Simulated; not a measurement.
**Geometry relaxation, with input and output: GeH2SCl3F**

System: GeH2SCl3F.
Method: RKS revPBE-D4/def2-SVP.

The input holds or restrains some coordinates. It belongs to a series of runs on one base structure; here: pulled along the bonds that form and break, towards end B. Figures and captions count atoms from 1; the log counts them from 0 in places.

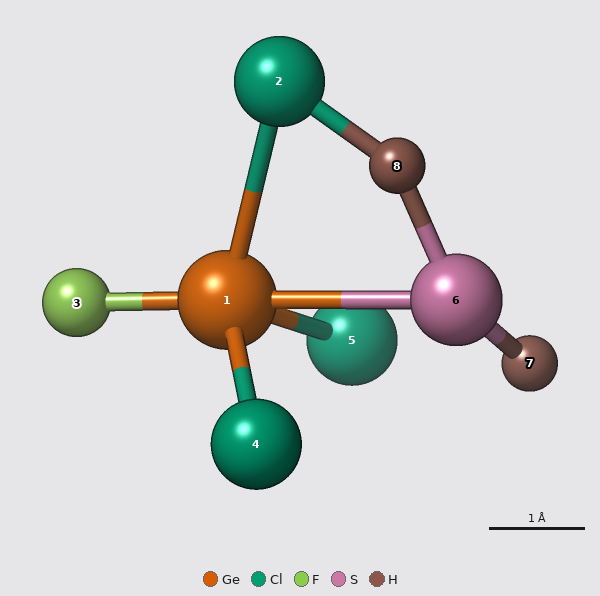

Figure 1. The structure as given in the input (ball-and-stick view, seen at a tilt; atoms are numbered from 1 in the order of the input). Sticks mark near contacts. Bond lengths as drawn: Cl–Ge 2.22 to 2.57 Å, Cl–H 1.54 Å, F–Ge 1.68 Å, Ge–S 2.55 Å and H–S 1.40 to 1.59 Å.

### Summary

- outcome: converged under the restraints of the input
- total energy: −107636.9038 eV
- mean-field energy: −107636.1427 eV
- largest force (length of the vector) at the end, held atoms and coordinates included: 1.072 eV/Å
- hardware: 4 threads of Arm Neoverse V1, 24 GiB of memory available, shared host
- wall time: 20 s (CPU time 75 s)
- peak memory: 0.21 GiB

### Input file
```yaml
crystal:
  periodic: [false, false, false]
  atoms:
    - { symbol: Ge, position_ang: [0.0, 0.0, 0.0] }
    - { symbol: Cl, position_ang: [0.0, 0.0, 2.57] }
    - { symbol: F, position_ang: [1.5842, 0.0, -0.5594] }
    - { symbol: Cl, position_ang: [-1.0456, 1.8115, -0.7393] }
    - { symbol: Cl, position_ang: [-1.0456, -1.8115, -0.7393] }
    - { symbol: S, position_ang: [-2.4199, 0.0, 0.8041] }
    - { symbol: H, position_ang: [-3.1755, -0.8728, 0.0121] }
    - { symbol: H, position_ang: [-1.4563, 0.0, 2.0643] }
basis:
  gaussian: { orbitals: def2-SVP }
hamiltonian:
  xc: revpbe
  dispersion: d4
relax:
  f_tol: 0.15
  max_steps: 25
  restrain:
    - { distance: [0, 5], at: 2.25, k: 30.0 }
    - { distance: [7, 1], at: 1.37, k: 30.0 }
    - { distance: [0, 1], at: 3.42, k: 30.0 }
    - { distance: [7, 5], at: 2.6, k: 30.0 }
```

Command:
```bash
dft run input.yaml --threads 4 --pin off --max-ram 5120MiB --backend cpu --events-out ev --progress --plain --runs-dir out
```

### Log
```
The last accepted step is kept in [file] (removed where the run ends without a failure and the disk answers)
Engine: dft, aarch64-unknown-linux-gnu
Functional definition: revPBE
  parameter kappa = 1.245
  parameter beta = 0.06672455060314922
  exchange = pbe_x(kappa = kappa, mu = beta*pi^2/3)
  correlation = pbe_c(beta = beta)
1405 factors; their error is unknown
mean field evaluation 1: about -107629.1216 eV, gradient 4.4e1 eV
mean field evaluation 2: about -107597.1184 eV, gradient 1.1e2 eV
mean field evaluation 4: about -107632.5068 eV, gradient 9.7e0 eV
mean field evaluation 8: about -107632.8361 eV, gradient 1.5e-1 eV
mean field evaluation 16: about -107632.7412 eV, gradient 2.2e-3 eV
mean field -107632.74115013 eV, -3955.4302811750 hartree, gradient 3.4e-5 eV, S^2 0.000000; 2 other end points of the search recorded, 0 dependent functions left out
the calculation of the forces begins
reference -107632.74118961 eV, -3955.4302826258 hartree; 55, 55 occupied and 73, 73 virtual orbitals, 1405 factors
relax step   1: F+E_penalty+E_count = -107633.63015072 eV  Δ(F+E_penalty+E_count) = +0.000e0 eV  max|allowed force component| = 4.756e0 eV/Å  E_restraint = 28.04032417 eV  max|allowed force component, restraints' pulls added| = 2.593e1 eV/Å  Δτ_max = 0.0000 Å  (61 SCF iters, accepted)
  distance Ge 0 - S 5 = 2.5500 Å
  distance H 7 - Cl 1 = 1.5416 Å
  distance Ge 0 - Cl 1 = 2.5700 Å
  distance H 7 - S 5 = 1.5864 Å
these checks for a lower state are left out or cut short: starts, cluster_reference, orbital_swaps, neighbouring_geometries, increment
1405 factors; their error is unknown
mean field evaluation 32: about -107633.0366 eV, gradient 9.9e-2 eV
mean field -107632.94327970 eV, -3955.4377092996 hartree, gradient 9.0e-6 eV, S^2 0.000000; 0 other end points of the search recorded, 0 dependent functions left out
[... from here on the field's lines of each further geometry are left out, up to the last ...]
relax step   2: F+E_penalty+E_count = -107633.79974375 eV  Δ(F+E_penalty+E_count) = -1.696e-1 eV  max|allowed force component| = 2.679e0 eV/Å  E_restraint = 11.96780514 eV  max|allowed force component, restraints' pulls added| = 1.746e1 eV/Å  Δτ_max = 0.1952 Å  (39 SCF iters, accepted)
relax step   3: F+E_penalty+E_count = -107633.94968350 eV  Δ(F+E_penalty+E_count) = -1.499e-1 eV  max|allowed force component| = 2.919e0 eV/Å  E_restraint = 3.45437534 eV  max|allowed force component, restraints' pulls added| = 8.576e0 eV/Å  Δτ_max = 0.1947 Å  (38 SCF iters, accepted)
relax step   4: F+E_penalty+E_count = -107635.09056974 eV  Δ(F+E_penalty+E_count) = -1.141e0 eV  max|allowed force component| = 1.637e0 eV/Å  E_restraint = 0.25863892 eV  max|allowed force component, restraints' pulls added| = 2.379e0 eV/Å  Δτ_max = 0.1950 Å  (33 SCF iters, accepted)
relax step   5: F+E_penalty+E_count = -107635.95555030 eV  Δ(F+E_penalty+E_count) = -8.650e-1 eV  max|allowed force component| = 9.232e-1 eV/Å  E_restraint = 0.02677341 eV  max|allowed force component, restraints' pulls added| = 9.232e-1 eV/Å  Δτ_max = 0.1947 Å  (32 SCF iters, accepted)
relax step   6: F+E_penalty+E_count = -107636.26691495 eV  Δ(F+E_penalty+E_count) = -3.114e-1 eV  max|allowed force component| = 1.091e0 eV/Å  E_restraint = 0.00960039 eV  max|allowed force component, restraints' pulls added| = 8.411e-1 eV/Å  Δτ_max = 0.1946 Å  (32 SCF iters, accepted)
relax step   7: F+E_penalty+E_count = -107636.51813422 eV  Δ(F+E_penalty+E_count) = -2.512e-1 eV  max|allowed force component| = 1.205e0 eV/Å  E_restraint = 0.00725535 eV  max|allowed force component, restraints' pulls added| = 8.671e-1 eV/Å  Δτ_max = 0.1963 Å  (32 SCF iters, accepted)
relax step   8: F+E_penalty+E_count = -107636.72772849 eV  Δ(F+E_penalty+E_count) = -2.096e-1 eV  max|allowed force component| = 1.158e0 eV/Å  E_restraint = 0.00997454 eV  max|allowed force component, restraints' pulls added| = 7.479e-1 eV/Å  Δτ_max = 0.1943 Å  (31 SCF iters, accepted)
relax step   9: F+E_penalty+E_count = -107636.85555473 eV  Δ(F+E_penalty+E_count) = -1.278e-1 eV  max|allowed force component| = 1.056e0 eV/Å  E_restraint = 0.01470863 eV  max|allowed force component, restraints' pulls added| = 4.611e-1 eV/Å  Δτ_max = 0.1963 Å  (29 SCF iters, accepted)
the calculation of the forces begins
reference -107636.14265050 eV, -3955.5552840081 hartree; 55, 55 occupied and 73, 73 virtual orbitals, 1405 factors
relax step  10: F+E_penalty+E_count = -107636.90378033 eV  Δ(F+E_penalty+E_count) = -4.823e-2 eV  max|allowed force component| = 9.831e-1 eV/Å  E_restraint = 0.02001127 eV  max|allowed force component, restraints' pulls added| = 7.292e-2 eV/Å  Δτ_max = 0.1998 Å  (29 SCF iters, accepted)
  distance Ge 0 - S 5 = 2.2491 Å
  distance H 7 - Cl 1 = 1.3373 Å
  distance Ge 0 - Cl 1 = 3.4362 Å
  distance H 7 - S 5 = 2.5984 Å
1405 factors; their error is unknown
mean field evaluation 96: about -107636.2259 eV, gradient 2.2e0 eV
```

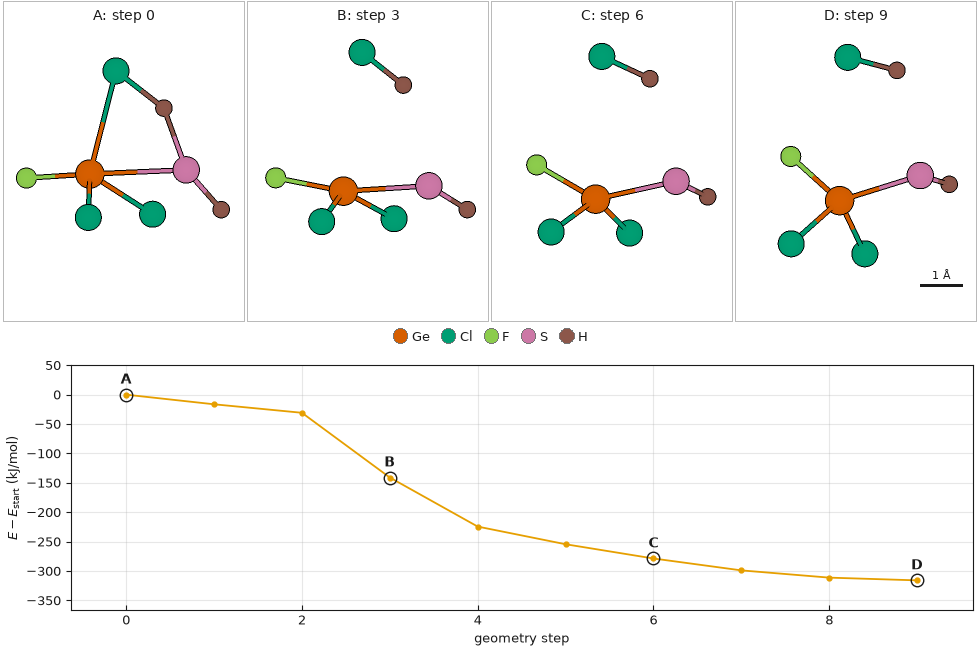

Figure 2. Frames of the restrained relaxation (ball-and-stick view, seen at a tilt) above the curves, on which the letters mark them (the first geometry is step 0 here and step 1 in the log).

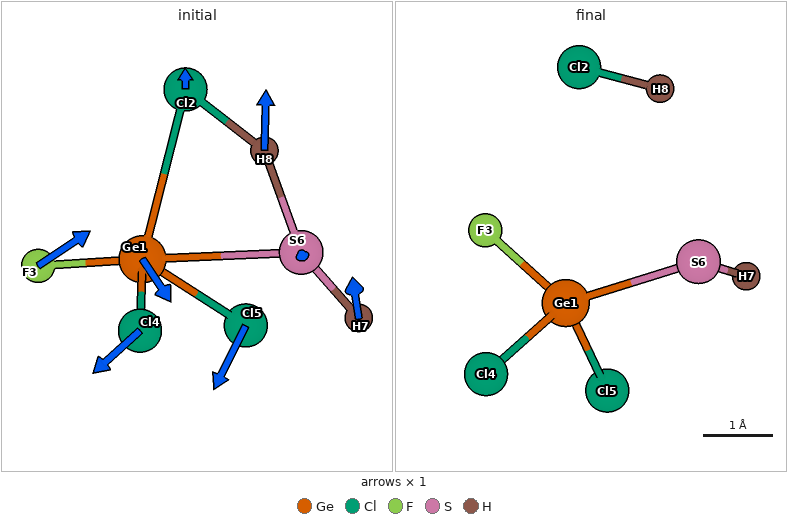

Figure 3. Before (left) and after (right) the restrained relaxation, at one scale (ball-and-stick view, seen at a tilt). The blue arrows give the displacements, at true length. After 9 geometry steps the energy has fallen by 315.9 kJ/mol. The largest force component goes from 4.8 to 0.98 eV/Å. The largest move after the best rigid fit is that of Cl5, 1.06 Å. By element the largest moves are Cl 1.06 Å, F 0.96 Å, H 0.90 Å, Ge 0.81 Å, S 0.21 Å. Among the contacts that change: S6–H8 1.586 → 2.598 Å, Ge1–Cl2 2.570 → 3.436 Å, Ge1–S6 2.550 → 2.249 Å, Cl2–H8 1.542 → 1.337 Å. Bonds break: Ge1–Cl2 (2.57 → 3.44 Å), S6–H8 (1.59 → 2.60 Å). Among the angles that change: F3–Ge1–S6 178.9° → 126.9°, Cl4–Ge1–S6 70.0° → 106.4°, Cl5–Ge1–S6 70.0° → 104.5°. (Atoms are counted from 1 in the order of the input.)

```
mean field -107636.14261004 eV, -3955.5552825210 hartree, gradient 9.8e-6 eV, S^2 0.000000; 1 other end points of the search recorded, 0 dependent functions left out
the calculation of the forces begins
reference -107636.14265050 eV, -3955.5552840081 hartree; 55, 55 occupied and 73, 73 virtual orbitals, 1405 factors
Total energy: -107636.90382079 eV, -3955.5832565004 hartree
Atom 0 at    -0.637191     0.059260    -0.470310 Å, force    -0.113559    -0.020727    -0.392361 eV/Å
Atom 1 at     0.057464     0.013099     2.894630 Å, force    -0.936323     0.024282     0.521123 eV/Å
Atom 2 at     0.968687    -0.144530     0.183576 Å, force    -0.033234    -0.013449    -0.041451 eV/Å
Atom 3 at    -0.500613     1.925276    -1.548621 Å, force    -0.037730    -0.045093     0.041050 eV/Å
Atom 4 at    -0.837857    -1.669683    -1.762133 Å, force    -0.001381     0.013695    -0.056926 eV/Å
Atom 5 at    -2.567045     0.129965     0.682643 Å, force     0.096103    -0.036960    -0.019995 eV/Å
Atom 6 at    -2.763008    -1.209961     0.495753 Å, force     0.043047     0.072922     0.008093 eV/Å
Atom 7 at    -1.279137     0.023775     2.936962 Å, force     0.983077     0.005330    -0.059531 eV/Å
Dipole moment:    -0.553496    -0.143931     0.146764 e Å
```

### Trajectory as extended XYZ (Å, eV, eV/Å), 10 frames, from step=1 to step=10
```
8
Properties=species:S:1:pos:R:3:forces:R:3 step=1 energy=-107633.63015
Ge    0.0000    0.0000    0.0000   -4.7559   0.1650   0.8092
Cl    0.0000    0.0000    2.5700    1.1508   0.2384  -0.3160
F     1.5842    0.0000   -0.5594    1.9748  -0.0450  -0.3101
Cl   -1.0456    1.8115   -0.7393    2.0187   1.1709  -1.2005
Cl   -1.0456   -1.8115   -0.7393    2.1234  -1.4440  -1.4344
S    -2.4199    0.0000    0.8041   -2.3599   1.1636   1.1341
H    -3.1755   -0.8728    0.0121    0.5332  -0.0744   1.2300
H    -1.4563    0.0000    2.0643   -0.6849  -1.1745   0.0878
8
Properties=species:S:1:pos:R:3:forces:R:3 step=2 energy=-107633.79974
Ge   -0.0994    0.0015   -0.1434   -2.4435   0.0594   0.9273
Cl    0.0074    0.0029    2.7492   -0.4253   0.1133  -0.6888
F     1.5785   -0.0006   -0.5531    0.4571  -0.0363   0.0966
Cl   -1.0282    1.8387   -0.7628    1.8401   2.0740  -1.6392
Cl   -1.0269   -1.8408   -0.7649    1.6551  -2.0543  -1.7297
S    -2.4635    0.0298    0.6574   -1.2171   1.1553   2.6787
H    -3.1855   -0.8912    0.0087   -0.1518  -0.8672   0.1899
H    -1.3411   -0.0131    2.2213    0.2854  -0.4441   0.1653
8
Properties=species:S:1:pos:R:3:forces:R:3 step=3 energy=-107633.94968
Ge   -0.1999    0.0034   -0.2500   -0.7007  -0.0883   0.8577
Cl    0.0169    0.0034    2.8857   -0.2267   0.0412  -0.4333
F     1.5588   -0.0010   -0.5453   -0.9421  -0.0277   0.3423
Cl   -1.0002    1.8817   -0.7941    1.7131   2.6496  -1.7052
Cl   -1.0054   -1.8802   -0.7951    1.4192  -2.4863  -1.7928
S    -2.4963    0.0585    0.5237   -0.8146   1.6231   2.9187
H    -3.1947   -0.9152    0.0013   -0.5330  -1.5838  -0.2619
H    -1.2380   -0.0235    2.3862    0.0848  -0.1277   0.0744
8
Properties=species:S:1:pos:R:3:forces:R:3 step=4 energy=-107635.09057
Ge   -0.3538    0.0033   -0.3245   -0.1443  -0.1259   0.0405
Cl    0.0627    0.0026    3.0119   -0.2003   0.0030  -0.3641
F     1.4538   -0.0037   -0.5148   -1.5551  -0.0378   0.4675
Cl   -0.8952    2.0204   -0.8822    1.3113   1.1589  -0.8693
Cl   -0.9237   -2.0063   -0.8907    1.0637  -1.0676  -0.9930
S    -2.5416    0.1185    0.4433   -0.6299   1.0619   1.6371
H    -3.1842   -0.9709    0.0137    0.0925  -0.9693   0.0305
H    -1.1766   -0.0367    2.5557    0.0620  -0.0232   0.0508
8
Properties=species:S:1:pos:R:3:forces:R:3 step=5 energy=-107635.95555
Ge   -0.5089    0.0018   -0.3591    0.1589   0.1571  -0.3529
Cl    0.1010    0.0047    3.0081   -0.8464  -0.0494  -0.4650
F     1.2814   -0.0183   -0.4323   -0.9232  -0.0607   0.4936
Cl   -0.7425    2.1042   -0.9692    0.5823   0.0366  -0.4023
Cl   -0.8026   -2.0827   -1.0043    0.2882   0.0872  -0.3638
S    -2.6174    0.2000    0.4805   -0.3035  -0.2936   0.5304
H    -3.0892   -1.0268    0.0715    0.3261   0.0843   0.3189
H    -1.1805   -0.0557    2.6171    0.7177   0.0387   0.2410
8
Properties=species:S:1:pos:R:3:forces:R:3 step=6 energy=-107636.26692
Ge   -0.5775    0.0333   -0.4144    0.5026   0.1086  -0.0945
Cl    0.1223   -0.0011    2.9355   -1.0909  -0.0577  -0.2909
F     1.1997   -0.0433   -0.2574   -0.8411   0.0507   0.3196
Cl   -0.6584    2.1332   -1.0824    0.2232  -0.3474  -0.2925
Cl   -0.7882   -2.0466   -1.1093    0.0772   0.2261  -0.3903
S    -2.6329    0.1953    0.5161   -0.1497  -0.2837   0.3175
H    -3.0271   -1.0786    0.1628    0.2789   0.2448   0.2421
H    -1.1965   -0.0650    2.6617    0.9998   0.0585   0.1890
8
Properties=species:S:1:pos:R:3:forces:R:3 step=7 energy=-107636.51813
Ge   -0.6211    0.0375   -0.4398    0.7155   0.1287   0.0007
Cl    0.1310   -0.0092    2.8959   -1.2052  -0.0656  -0.0583
F     1.1241   -0.0333   -0.0765   -0.8671  -0.0382   0.1219
Cl   -0.6107    2.0876   -1.2208    0.0468  -0.3722  -0.2879
Cl   -0.7884   -1.9936   -1.2731    0.0039   0.4003  -0.2671
S    -2.6327    0.2021    0.5678    0.0608  -0.2732   0.1946
H    -2.9547   -1.0931    0.2463    0.1079   0.1508   0.1714
H    -1.2062   -0.0709    2.7128    1.1374   0.0693   0.1248
8
Properties=species:S:1:pos:R:3:forces:R:3 step=8 energy=-107636.72773
Ge   -0.6365    0.0643   -0.4393    0.6245  -0.0886  -0.1960
Cl    0.1284   -0.0100    2.8957   -1.1583  -0.0606   0.1675
F     1.0608   -0.0626    0.0696   -0.7479   0.0950  -0.0451
Cl   -0.5811    2.0289   -1.3912    0.0100  -0.3935  -0.0975
Cl   -0.7883   -1.8867   -1.4354   -0.0330   0.3916  -0.1575
S    -2.6211    0.1871    0.6173    0.1228  -0.0301   0.1932
H    -2.9099   -1.1149    0.3238    0.0837   0.0116   0.0639
H    -1.2111   -0.0789    2.7720    1.0982   0.0746   0.0715
8
Properties=species:S:1:pos:R:3:forces:R:3 step=9 energy=-107636.85556
Ge   -0.6426    0.0577   -0.4386    0.3418   0.0112  -0.4233
Cl    0.1091   -0.0108    2.9087   -1.0563  -0.0669   0.3710
F     1.0096   -0.0456    0.1664   -0.4611  -0.0425  -0.1212
Cl   -0.5535    1.9335   -1.5266   -0.0305  -0.1958  -0.0329
Cl   -0.8060   -1.7868   -1.6034    0.0051   0.3004   0.0543
S    -2.5974    0.1859    0.6666    0.1884  -0.0356   0.0994
H    -2.8489   -1.1231    0.3844   -0.0096  -0.0488   0.0385
H    -1.2291   -0.0836    2.8548    1.0222   0.0779   0.0143
8
Properties=species:S:1:pos:R:3:forces:R:3 step=10 energy=-107636.90378
Ge   -0.6372    0.0593   -0.4703   -0.1136  -0.0207  -0.3924
Cl    0.0575    0.0131    2.8946   -0.9363   0.0243   0.5211
F     0.9687   -0.1445    0.1836   -0.0332  -0.0134  -0.0415
Cl   -0.5006    1.9253   -1.5486   -0.0377  -0.0451   0.0411
Cl   -0.8379   -1.6697   -1.7621   -0.0014   0.0137  -0.0569
S    -2.5670    0.1300    0.6826    0.0961  -0.0370  -0.0200
H    -2.7630   -1.2100    0.4958    0.0430   0.0729   0.0081
H    -1.2791    0.0238    2.9370    0.9831   0.0053  -0.0595
```
